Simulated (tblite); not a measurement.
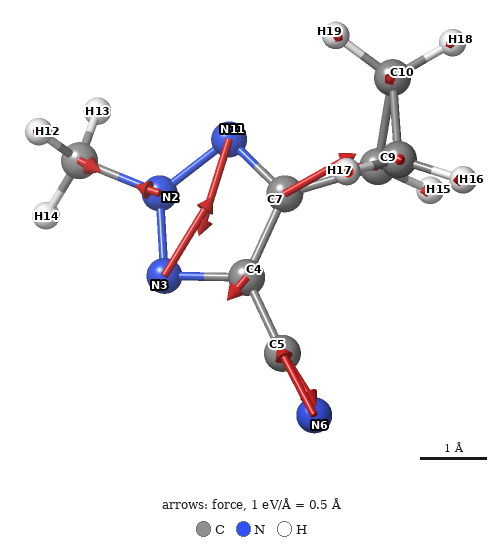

Starting geometry of C$_{7}$H$_{8}$N$_{4}$ with the computed forces as red arrows. A ball-and-stick model, seen from a free direction.

Theory: tblite, GFN2-xTB geometry optimisation, gas phase. 

Q: Is this structure relaxed? If not, where do the atoms go?

A: It isn't relaxed: the largest force vector, on an N atom, is 3.14 eV/Å. The final displacements have little in common with the starting forces (cosine between the two patterns 0.09). Over 124 geometry steps the energy falls by 10.1 kcal/mol. The largest move after the best rigid fit is that of an H atom, 1.53 Å. By element the largest moves are H 1.53 Å, N 1.39 Å, C 0.98 Å. Among the contacts that change: C–C 1.543 → 1.458 Å, N–N 1.352 → 1.315 Å, N–N 1.337 → 1.302 Å, C–N 1.459 → 1.430 Å. Among the angles between lasting bonds that change: C–C–N 110.5° → 106.9°, N–N–C 101.2° → 104.8°, N–N–N 118.8° → 115.3°. Among other motions, torsion angles change about C–C by about 75°, C–N by about 40°.

Cost: the GFN2-xTB geometry optimisation behind this (19 atoms in its input) took 1.5 s on one thread of Arm Neoverse N1, with a peak memory of 0.18 GiB. The host was shared with other jobs, which can slow a run.
